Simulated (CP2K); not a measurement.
# 4-acetylpyridine: bond lengths and angles

4-acetylpyridine (C₇H₇NO), its geometry optimised with PBE in CP2K. Hydrogen atoms carry no label.

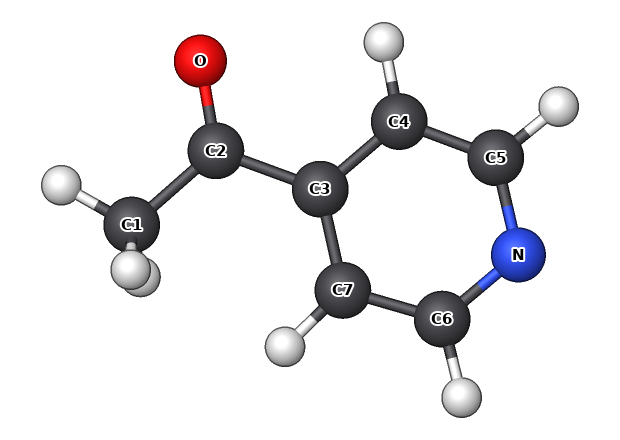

All atoms other than hydrogen lie in one plane, to within 0.01 Å. Among the bonds without hydrogen the shortest is a C–O bond with 1.230 Å, the longest a C–C bond with 1.513 Å.

| bond | length (Å) |
| --- | --- |
| C1–C2 | 1.513 |
| C2–O | 1.230 |
| C2–C3 | 1.505 |
| C3–C4 | 1.402 |
| C3–C7 | 1.401 |
| C4–C5 | 1.394 |
| C5–N | 1.348 |
| N–C6 | 1.343 |
| C6–C7 | 1.397 |

| angle | degrees |
| --- | --- |
| C1–C2–O | 121.4 |
| C1–C2–C3 | 118.4 |
| O–C2–C3 | 120.2 |
| C2–C3–C4 | 119.3 |
| C2–C3–C7 | 122.9 |
| C4–C3–C7 | 117.8 |
| C3–C4–C5 | 118.9 |
| C4–C5–N | 123.8 |
| C5–N–C6 | 116.8 |
| N–C6–C7 | 123.8 |
| C3–C7–C6 | 118.9 |

Run time: 6.1 min on 2 threads of Arm Neoverse V1, shared host (CP2K, relaxation, PBE, C7H7NO, 16 atoms, basis TZV2P-MOLOPT).
